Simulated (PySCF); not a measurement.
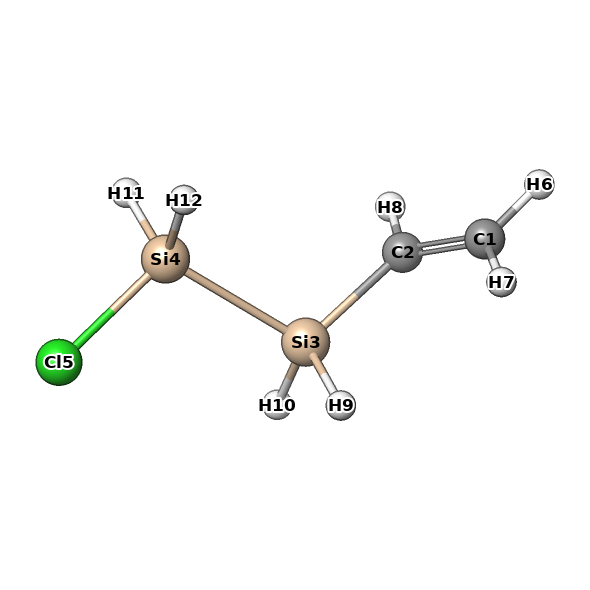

Computed geometry: PBE0-D3(BJ)/def2-SVP optimisation. No frequency run is at hand to confirm it as a minimum. Method: B3LYP/pcJ-1 indirect spin-spin coupling, non-relativistic, gas phase (PySCF 2.14.0). Isotopes: 13C, 1H, 29Si.

Give the spin–spin coupling constants of these pairs, with the number of bonds between them: C2/Si3, Si3/Si4, Si3/H10, Si4/H11, C1/Si3, C2/Si4, Si3/H12, Si3/H11, Si4/H10, Si3/H6, Si3/H7.

```tsv
pair	bonds apart	J (Hz)
C2, Si3	1	−62.1
Si3, Si4	1	87.2
Si3, H10	1	−216.5
Si4, H11	1	−229.2
C1, Si3	2	−0.9
C2, Si4	2	−6.3
Si3, H12	2	−14.7
Si3, H11	2	−14.4
Si4, H10	2	−8.1
Si3, H6	3	−21.2
Si3, H7	3	−12.7
```

Run time: the B3LYP/pcJ-1 indirect spin-spin coupling run behind this (12 atoms in its input) took 37 s of wall time on one thread of Arm Neoverse V2, with a peak memory of 0.92 GiB. The host was shared, so the time is rough.
